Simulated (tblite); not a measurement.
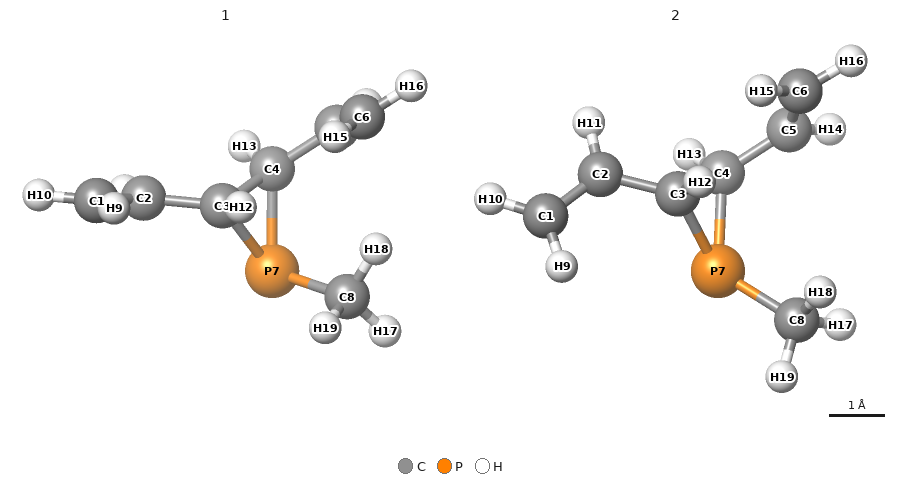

Two geometries of C$_{7}$H$_{11}$P, drawn at one scale. One is the start of a relaxation, the other its converged end. A ball-and-stick model, seen face on.

Method: GFN2-xTB geometry optimisation, gas phase (tblite 0.8.0). 

> Which of the two is the end point?

Structure 1 is the relaxed one. H11 moves most after the best rigid fit: 1.53 Å. By element the largest moves are H 1.53 Å, C 0.58 Å, P 0.51 Å. Some distances before and after: C4–P7 1.831 → 1.880 Å, C3–P7 1.847 → 1.875 Å, C3–C4 1.533 → 1.508 Å, C3–H12 1.107 → 1.085 Å. Among the angles between lasting bonds that change: C3–P7–C8 119.2° → 98.9°, C4–P7–C8 120.8° → 102.2°, H9–C1–H10 124.2° → 116.4°. Groups turn about C2–C3 by about 70°, P7–C8 by about 50°, C4–C5 by about 20°. The energy falls by 21.3 kcal/mol in 134 geometry steps. The run took 0.8 s on 1 thread of Arm Neoverse V2, on a shared host.
